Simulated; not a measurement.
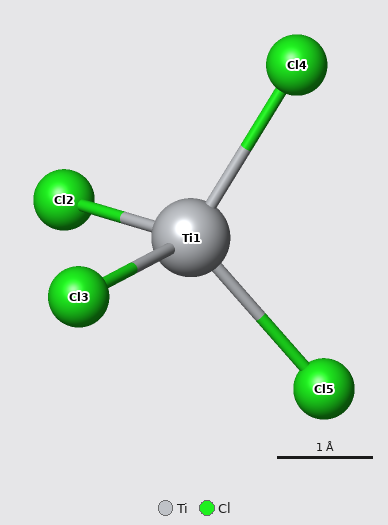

The structure as given in the input (ball-and-stick view, seen at a tilt; atoms are numbered from 1 in the order of the input). Sticks mark near contacts. Bond lengths as drawn: Cl–Ti 2.19 Å.

## Run report: TiCl4, molecular dynamics (part 1 of 3)

TiCl4, computed with RKS BLYP-D4/def2-SVP.

It belongs to a series of runs on one base structure; here: dynamics from the start. Figures and captions count atoms from 1; the log counts them from 0 in places.

Input:
```yaml
crystal:
  periodic: [false, false, false]
  atoms:
    - { symbol: Ti, position_ang: [0.000463, 0.0, 0.000479] }
    - { symbol: Cl, position_ang: [0.000193, 0.0, 2.188331] }
    - { symbol: Cl, position_ang: [2.063279, 0.0, -0.728554] }
    - { symbol: Cl, position_ang: [-1.030818, 1.786376, -0.728928] }
    - { symbol: Cl, position_ang: [-1.030818, -1.786376, -0.728928] }
basis:
  gaussian: { orbitals: def2-SVP }
hamiltonian:
  xc: blyp
  dispersion: d4
md:
  timestep: 1.0
  n_steps: 150
  ensemble: nvt_langevin
  temperature: 3000.0
  initial_velocities: maxwell_boltzmann
  seed: 554466
  friction: 0.001
  temperature_schedule:
    - { n_steps: 37, end_temperature: 3000.0 }
    - { n_steps: 113, end_temperature: 10.0 }
```

Machine: 2 threads of Arm Neoverse V2, 24 GiB of memory available, shared host.

Run as:
```bash
dft run input.yaml --threads 2 --pin off --max-ram 3072MiB --backend cpu --events-out ev --progress --plain --runs-dir out
```

Output:
```
Engine: dft, aarch64-unknown-linux-gnu
Functional definition: BLYP
  parameter beta = 0.0042
  parameter a = 0.04918
  parameter b = 0.132
  parameter c = 0.2533
  parameter d = 0.349
  exchange = b88_x(beta = beta)
  correlation = lyp_c(a = a, b = b, c = c, d = d)
1160 factors; their error is unknown
mean field evaluation 1: about -73194.7278 eV, gradient 1.7e1 eV
mean field evaluation 2: about -73194.2815 eV, gradient 2.1e1 eV
mean field evaluation 4: about -73195.3507 eV, gradient 6.2e0 eV
mean field evaluation 8: about -73195.4380 eV, gradient 3.5e-1 eV
mean field evaluation 16: about -73195.3823 eV, gradient 5.8e-5 eV
mean field -73195.38227422 eV, -2689.8806849654 hartree, gradient 5.1e-5 eV, S^2 0.000000; 0 other end points of the search recorded, 0 dependent functions left out
the calculation of the forces begins
reference -73195.38273315 eV, -2689.8807018309 hartree; 45, 45 occupied and 58, 58 virtual orbitals, 1160 factors
md step     0: t =     0.00 fs  T =  2400.0 K (target 3000.0 K)  F+E_penalty+E_count = -73195.87192880 eV  E_kin = 1.551120 eV  (28 SCF iters)
these checks for a lower state are left out or cut short: starts, cluster_reference, orbital_swaps, neighbouring_geometries, increment
1160 factors; their error is unknown
mean field -73195.37344330 eV, -2689.8803604354 hartree, gradient 7.0e-5 eV, S^2 0.000000; 0 other end points of the search recorded, 0 dependent functions left out
the calculation of the forces begins
reference -73195.37390197 eV, -2689.8803772911 hartree; 45, 45 occupied and 58, 58 virtual orbitals, 1160 factors
md step     1: t =     1.00 fs  T =  2408.6 K (target 3000.0 K)  F+E_penalty+E_count = -73195.86523194 eV  E_kin = 1.556656 eV  (27 SCF iters)
[... from here on the SCF iterations and repeated set-up lines of each step are left out, up to the last step ...]
md step     2: t =     2.00 fs  T =  2349.8 K (target 3000.0 K)  F+E_penalty+E_count = -73195.84470112 eV  E_kin = 1.518691 eV  (28 SCF iters)
md step     3: t =     3.00 fs  T =  2379.1 K (target 3000.0 K)  F+E_penalty+E_count = -73195.80992368 eV  E_kin = 1.537611 eV  (27 SCF iters)
md step     4: t =     4.00 fs  T =  2419.5 K (target 3000.0 K)  F+E_penalty+E_count = -73195.75945342 eV  E_kin = 1.563729 eV  (27 SCF iters)
md step     5: t =     5.00 fs  T =  2242.2 K (target 3000.0 K)  F+E_penalty+E_count = -73195.69283394 eV  E_kin = 1.449128 eV  (29 SCF iters)
md step     6: t =     6.00 fs  T =  2223.2 K (target 3000.0 K)  F+E_penalty+E_count = -73195.61165401 eV  E_kin = 1.436824 eV  (29 SCF iters)
md step     7: t =     7.00 fs  T =  2057.6 K (target 3000.0 K)  F+E_penalty+E_count = -73195.51656416 eV  E_kin = 1.329814 eV  (29 SCF iters)
md step     8: t =     8.00 fs  T =  1920.0 K (target 3000.0 K)  F+E_penalty+E_count = -73195.41065911 eV  E_kin = 1.240886 eV  (29 SCF iters)
md step     9: t =     9.00 fs  T =  1766.7 K (target 3000.0 K)  F+E_penalty+E_count = -73195.29893464 eV  E_kin = 1.141793 eV  (29 SCF iters)
md step    10: t =    10.00 fs  T =  1656.2 K (target 3000.0 K)  F+E_penalty+E_count = -73195.18624021 eV  E_kin = 1.070371 eV  (30 SCF iters)
md step    11: t =    11.00 fs  T =  1584.0 K (target 3000.0 K)  F+E_penalty+E_count = -73195.07605766 eV  E_kin = 1.023755 eV  (29 SCF iters)
md step    12: t =    12.00 fs  T =  1443.4 K (target 3000.0 K)  F+E_penalty+E_count = -73194.97310244 eV  E_kin = 0.932865 eV  (29 SCF iters)
md step    13: t =    13.00 fs  T =  1261.8 K (target 3000.0 K)  F+E_penalty+E_count = -73194.88398309 eV  E_kin = 0.815508 eV  (28 SCF iters)
md step    14: t =    14.00 fs  T =  1092.6 K (target 3000.0 K)  F+E_penalty+E_count = -73194.81191038 eV  E_kin = 0.706163 eV  (28 SCF iters)
md step    15: t =    15.00 fs  T =  1005.7 K (target 3000.0 K)  F+E_penalty+E_count = -73194.76178321 eV  E_kin = 0.649981 eV  (28 SCF iters)
md step    16: t =    16.00 fs  T =   964.7 K (target 3000.0 K)  F+E_penalty+E_count = -73194.74001784 eV  E_kin = 0.623506 eV  (29 SCF iters)
md step    17: t =    17.00 fs  T =   946.0 K (target 3000.0 K)  F+E_penalty+E_count = -73194.74841191 eV  E_kin = 0.611402 eV  (30 SCF iters)
md step    18: t =    18.00 fs  T =   995.7 K (target 3000.0 K)  F+E_penalty+E_count = -73194.78420373 eV  E_kin = 0.643533 eV  (29 SCF iters)
md step    19: t =    19.00 fs  T =  1011.2 K (target 3000.0 K)  F+E_penalty+E_count = -73194.84279691 eV  E_kin = 0.653533 eV  (31 SCF iters)
md step    20: t =    20.00 fs  T =  1089.2 K (target 3000.0 K)  F+E_penalty+E_count = -73194.91950664 eV  E_kin = 0.703925 eV  (29 SCF iters)
md step    21: t =    21.00 fs  T =  1241.4 K (target 3000.0 K)  F+E_penalty+E_count = -73195.00985734 eV  E_kin = 0.802287 eV  (29 SCF iters)
md step    22: t =    22.00 fs  T =  1385.6 K (target 3000.0 K)  F+E_penalty+E_count = -73195.10924709 eV  E_kin = 0.895504 eV  (28 SCF iters)
md step    23: t =    23.00 fs  T =  1579.3 K (target 3000.0 K)  F+E_penalty+E_count = -73195.21406590 eV  E_kin = 1.020681 eV  (28 SCF iters)
md step    24: t =    24.00 fs  T =  1796.1 K (target 3000.0 K)  F+E_penalty+E_count = -73195.31844615 eV  E_kin = 1.160829 eV  (28 SCF iters)
md step    25: t =    25.00 fs  T =  1935.1 K (target 3000.0 K)  F+E_penalty+E_count = -73195.41466461 eV  E_kin = 1.250680 eV  (28 SCF iters)
md step    26: t =    26.00 fs  T =  2019.3 K (target 3000.0 K)  F+E_penalty+E_count = -73195.49850798 eV  E_kin = 1.305058 eV  (28 SCF iters)
md step    27: t =    27.00 fs  T =  2093.7 K (target 3000.0 K)  F+E_penalty+E_count = -73195.56705650 eV  E_kin = 1.353183 eV  (28 SCF iters)
md step    28: t =    28.00 fs  T =  2099.9 K (target 3000.0 K)  F+E_penalty+E_count = -73195.61841975 eV  E_kin = 1.357145 eV  (28 SCF iters)
md step    29: t =    29.00 fs  T =  2151.2 K (target 3000.0 K)  F+E_penalty+E_count = -73195.65408715 eV  E_kin = 1.390344 eV  (27 SCF iters)
md step    30: t =    30.00 fs  T =  2143.9 K (target 3000.0 K)  F+E_penalty+E_count = -73195.67514201 eV  E_kin = 1.385585 eV  (28 SCF iters)
md step    31: t =    31.00 fs  T =  2151.3 K (target 3000.0 K)  F+E_penalty+E_count = -73195.68228851 eV  E_kin = 1.390395 eV  (28 SCF iters)
md step    32: t =    32.00 fs  T =  2194.8 K (target 3000.0 K)  F+E_penalty+E_count = -73195.67655008 eV  E_kin = 1.418520 eV  (26 SCF iters)
md step    33: t =    33.00 fs  T =  2241.5 K (target 3000.0 K)  F+E_penalty+E_count = -73195.65800905 eV  E_kin = 1.448701 eV  (28 SCF iters)
md step    34: t =    34.00 fs  T =  2193.3 K (target 3000.0 K)  F+E_penalty+E_count = -73195.62736876 eV  E_kin = 1.417548 eV  (29 SCF iters)
md step    35: t =    35.00 fs  T =  2198.8 K (target 3000.0 K)  F+E_penalty+E_count = -73195.58633269 eV  E_kin = 1.421115 eV  (29 SCF iters)
md step    36: t =    36.00 fs  T =  2138.8 K (target 3000.0 K)  F+E_penalty+E_count = -73195.53633828 eV  E_kin = 1.382301 eV  (29 SCF iters)
md step    37: t =    37.00 fs  T =  2080.6 K (target 3000.0 K)  F+E_penalty+E_count = -73195.47790850 eV  E_kin = 1.344670 eV  (29 SCF iters)
md step    38: t =    38.00 fs  T =  2050.1 K (target 2986.8 K)  F+E_penalty+E_count = -73195.41143043 eV  E_kin = 1.325007 eV  (29 SCF iters)
md step    39: t =    39.00 fs  T =  1841.3 K (target 2960.3 K)  F+E_penalty+E_count = -73195.34120587 eV  E_kin = 1.190058 eV  (28 SCF iters)
md step    40: t =    40.00 fs  T =  1653.9 K (target 2933.8 K)  F+E_penalty+E_count = -73195.27036150 eV  E_kin = 1.068948 eV  (29 SCF iters)
md step    41: t =    41.00 fs  T =  1513.5 K (target 2907.4 K)  F+E_penalty+E_count = -73195.19966154 eV  E_kin = 0.978206 eV  (30 SCF iters)
md step    42: t =    42.00 fs  T =  1424.0 K (target 2880.9 K)  F+E_penalty+E_count = -73195.13036482 eV  E_kin = 0.920361 eV  (29 SCF iters)
md step    43: t =    43.00 fs  T =  1272.9 K (target 2854.5 K)  F+E_penalty+E_count = -73195.06335983 eV  E_kin = 0.822694 eV  (29 SCF iters)
md step    44: t =    44.00 fs  T =  1192.3 K (target 2828.0 K)  F+E_penalty+E_count = -73194.99904718 eV  E_kin = 0.770611 eV  (29 SCF iters)
md step    45: t =    45.00 fs  T =  1085.2 K (target 2801.5 K)  F+E_penalty+E_count = -73194.93688430 eV  E_kin = 0.701364 eV  (29 SCF iters)
md step    46: t =    46.00 fs  T =   940.8 K (target 2775.1 K)  F+E_penalty+E_count = -73194.87826355 eV  E_kin = 0.608052 eV  (29 SCF iters)
md step    47: t =    47.00 fs  T =   868.7 K (target 2748.6 K)  F+E_penalty+E_count = -73194.82423450 eV  E_kin = 0.561412 eV  (30 SCF iters)
md step    48: t =    48.00 fs  T =   845.6 K (target 2722.2 K)  F+E_penalty+E_count = -73194.77414591 eV  E_kin = 0.546513 eV  (30 SCF iters)
md step    49: t =    49.00 fs  T =   755.7 K (target 2695.7 K)  F+E_penalty+E_count = -73194.72855091 eV  E_kin = 0.488397 eV  (30 SCF iters)
md step    50: t =    50.00 fs  T =   703.1 K (target 2669.2 K)  F+E_penalty+E_count = -73194.68779100 eV  E_kin = 0.454400 eV  (30 SCF iters)
md step    51: t =    51.00 fs  T =   616.5 K (target 2642.8 K)  F+E_penalty+E_count = -73194.65286332 eV  E_kin = 0.398423 eV  (33 SCF iters)
md step    52: t =    52.00 fs  T =   610.3 K (target 2616.3 K)  F+E_penalty+E_count = -73194.62419528 eV  E_kin = 0.394467 eV  (33 SCF iters)
md step    53: t =    53.00 fs  T =   567.7 K (target 2589.9 K)  F+E_penalty+E_count = -73194.60154054 eV  E_kin = 0.366929 eV  (33 SCF iters)
md step    54: t =    54.00 fs  T =   502.0 K (target 2563.4 K)  F+E_penalty+E_count = -73194.58447132 eV  E_kin = 0.324428 eV  (33 SCF iters)
md step    55: t =    55.00 fs  T =   433.8 K (target 2536.9 K)  F+E_penalty+E_count = -73194.57181400 eV  E_kin = 0.280377 eV  (33 SCF iters)
md step    56: t =    56.00 fs  T =   428.5 K (target 2510.5 K)  F+E_penalty+E_count = -73194.56347449 eV  E_kin = 0.276967 eV  (34 SCF iters)
md step    57: t =    57.00 fs  T =   407.1 K (target 2484.0 K)  F+E_penalty+E_count = -73194.56021571 eV  E_kin = 0.263111 eV  (33 SCF iters)
md step    58: t =    58.00 fs  T =   397.8 K (target 2457.6 K)  F+E_penalty+E_count = -73194.56225834 eV  E_kin = 0.257104 eV  (33 SCF iters)
md step    59: t =    59.00 fs  T =   422.5 K (target 2431.1 K)  F+E_penalty+E_count = -73194.56944634 eV  E_kin = 0.273093 eV  (33 SCF iters)
md step    60: t =    60.00 fs  T =   434.3 K (target 2404.6 K)  F+E_penalty+E_count = -73194.58175165 eV  E_kin = 0.280666 eV  (33 SCF iters)
md step    61: t =    61.00 fs  T =   458.7 K (target 2378.2 K)  F+E_penalty+E_count = -73194.59899685 eV  E_kin = 0.296472 eV  (20 SCF iters)
md step    62: t =    62.00 fs  T =   484.8 K (target 2351.7 K)  F+E_penalty+E_count = -73194.62066358 eV  E_kin = 0.313312 eV  (33 SCF iters)
md step    63: t =    63.00 fs  T =   523.6 K (target 2325.3 K)  F+E_penalty+E_count = -73194.64539390 eV  E_kin = 0.338413 eV  (33 SCF iters)
md step    64: t =    64.00 fs  T =   582.0 K (target 2298.8 K)  F+E_penalty+E_count = -73194.67326068 eV  E_kin = 0.376129 eV  (33 SCF iters)
md step    65: t =    65.00 fs  T =   620.7 K (target 2272.3 K)  F+E_penalty+E_count = -73194.70445777 eV  E_kin = 0.401166 eV  (33 SCF iters)
md step    66: t =    66.00 fs  T =   685.1 K (target 2245.9 K)  F+E_penalty+E_count = -73194.74016313 eV  E_kin = 0.442804 eV  (33 SCF iters)
md step    67: t =    67.00 fs  T =   692.7 K (target 2219.4 K)  F+E_penalty+E_count = -73194.77907915 eV  E_kin = 0.447680 eV  (32 SCF iters)
md step    68: t =    68.00 fs  T =   723.9 K (target 2193.0 K)  F+E_penalty+E_count = -73194.81943913 eV  E_kin = 0.467828 eV  (32 SCF iters)
md step    69: t =    69.00 fs  T =   794.5 K (target 2166.5 K)  F+E_penalty+E_count = -73194.86162633 eV  E_kin = 0.513510 eV  (32 SCF iters)
md step    70: t =    70.00 fs  T =   925.0 K (target 2140.0 K)  F+E_penalty+E_count = -73194.90640081 eV  E_kin = 0.597851 eV  (32 SCF iters)
md step    71: t =    71.00 fs  T =  1001.5 K (target 2113.6 K)  F+E_penalty+E_count = -73194.95313988 eV  E_kin = 0.647239 eV  (32 SCF iters)
md step    72: t =    72.00 fs  T =  1040.7 K (target 2087.1 K)  F+E_penalty+E_count = -73195.00035775 eV  E_kin = 0.672575 eV  (32 SCF iters)
md step    73: t =    73.00 fs  T =  1061.5 K (target 2060.7 K)  F+E_penalty+E_count = -73195.04634359 eV  E_kin = 0.686022 eV  (32 SCF iters)
md step    74: t =    74.00 fs  T =  1102.6 K (target 2034.2 K)  F+E_penalty+E_count = -73195.09105696 eV  E_kin = 0.712637 eV  (31 SCF iters)
md step    75: t =    75.00 fs  T =  1147.0 K (target 2007.7 K)  F+E_penalty+E_count = -73195.13606152 eV  E_kin = 0.741296 eV  (32 SCF iters)
md step    76: t =    76.00 fs  T =  1205.5 K (target 1981.3 K)  F+E_penalty+E_count = -73195.18056950 eV  E_kin = 0.779140 eV  (32 SCF iters)
md step    77: t =    77.00 fs  T =  1253.9 K (target 1954.8 K)  F+E_penalty+E_count = -73195.22366556 eV  E_kin = 0.810411 eV  (32 SCF iters)
md step    78: t =    78.00 fs  T =  1299.1 K (target 1928.4 K)  F+E_penalty+E_count = -73195.26517379 eV  E_kin = 0.839607 eV  (32 SCF iters)
md step    79: t =    79.00 fs  T =  1376.0 K (target 1901.9 K)  F+E_penalty+E_count = -73195.30449636 eV  E_kin = 0.889293 eV  (32 SCF iters)
md step    80: t =    80.00 fs  T =  1368.1 K (target 1875.4 K)  F+E_penalty+E_count = -73195.33960368 eV  E_kin = 0.884202 eV  (32 SCF iters)
md step    81: t =    81.00 fs  T =  1386.9 K (target 1849.0 K)  F+E_penalty+E_count = -73195.36984390 eV  E_kin = 0.896323 eV  (32 SCF iters)
md step    82: t =    82.00 fs  T =  1394.2 K (target 1822.5 K)  F+E_penalty+E_count = -73195.39509005 eV  E_kin = 0.901058 eV  (32 SCF iters)
md step    83: t =    83.00 fs  T =  1356.5 K (target 1796.1 K)  F+E_penalty+E_count = -73195.41433880 eV  E_kin = 0.876686 eV  (31 SCF iters)
md step    84: t =    84.00 fs  T =  1346.8 K (target 1769.6 K)  F+E_penalty+E_count = -73195.42668976 eV  E_kin = 0.870468 eV  (32 SCF iters)
md step    85: t =    85.00 fs  T =  1348.7 K (target 1743.1 K)  F+E_penalty+E_count = -73195.43095530 eV  E_kin = 0.871685 eV  (32 SCF iters)
md step    86: t =    86.00 fs  T =  1291.3 K (target 1716.7 K)  F+E_penalty+E_count = -73195.42673571 eV  E_kin = 0.834593 eV  (32 SCF iters)
md step    87: t =    87.00 fs  T =  1353.1 K (target 1690.2 K)  F+E_penalty+E_count = -73195.41356556 eV  E_kin = 0.874518 eV  (32 SCF iters)
md step    88: t =    88.00 fs  T =  1371.9 K (target 1663.8 K)  F+E_penalty+E_count = -73195.39057487 eV  E_kin = 0.886633 eV  (29 SCF iters)
md step    89: t =    89.00 fs  T =  1333.4 K (target 1637.3 K)  F+E_penalty+E_count = -73195.35848662 eV  E_kin = 0.861754 eV  (29 SCF iters)
md step    90: t =    90.00 fs  T =  1228.0 K (target 1610.8 K)  F+E_penalty+E_count = -73195.31867444 eV  E_kin = 0.793679 eV  (29 SCF iters)
md step    91: t =    91.00 fs  T =  1201.8 K (target 1584.4 K)  F+E_penalty+E_count = -73195.27326629 eV  E_kin = 0.776701 eV  (28 SCF iters)
md step    92: t =    92.00 fs  T =  1106.1 K (target 1557.9 K)  F+E_penalty+E_count = -73195.22304785 eV  E_kin = 0.714866 eV  (28 SCF iters)
md step    93: t =    93.00 fs  T =  1019.5 K (target 1531.5 K)  F+E_penalty+E_count = -73195.17218428 eV  E_kin = 0.658915 eV  (29 SCF iters)
md step    94: t =    94.00 fs  T =   968.4 K (target 1505.0 K)  F+E_penalty+E_count = -73195.12456520 eV  E_kin = 0.625852 eV  (29 SCF iters)
```

The BLYP-D4/def2-SVP dynamics run behind this (5 atoms in its input) took 5.2 min on 2 threads of Arm Neoverse V2. The machine was shared, and the program was a development build.
